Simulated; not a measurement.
# Vibrational modes of SiGe

SiGe (space group P6₃/mmc, No. 194); a = 3.561 Å and c = 6.407 Å. Drawn are three of the zone-centre modes. The arrows give direction and relative size of each atom's displacement. Modes computed with PBEsol by linear response (a plane-wave cutoff of 420 eV and 12 × 12 × 6 k-points), at the computed lattice constants.

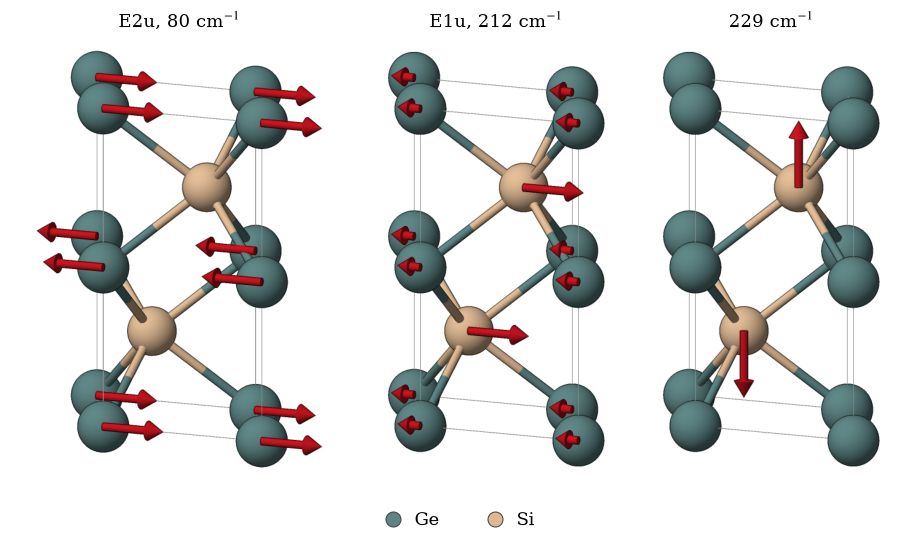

- The E2u mode at 80 cm⁻¹ is twofold, so the motion can also point elsewhere; in it the Si atoms stay at rest and the Ge atoms move.
- The E1u mode at 212 cm⁻¹ is twofold, so the motion can also point elsewhere; in it Si has 72 % of the kinetic energy.
- The mode at 229 cm⁻¹: only Si atoms move.

This is a hypothetical crystal: its structure was drawn up for calculations, not measured.

Measured cost: 41 s on 4 threads of Arm Neoverse V2, shared host (DFPT phonons, PBEsol, SiGe, 4 atoms, k-mesh 12×12×6, cutoff 420 eV).
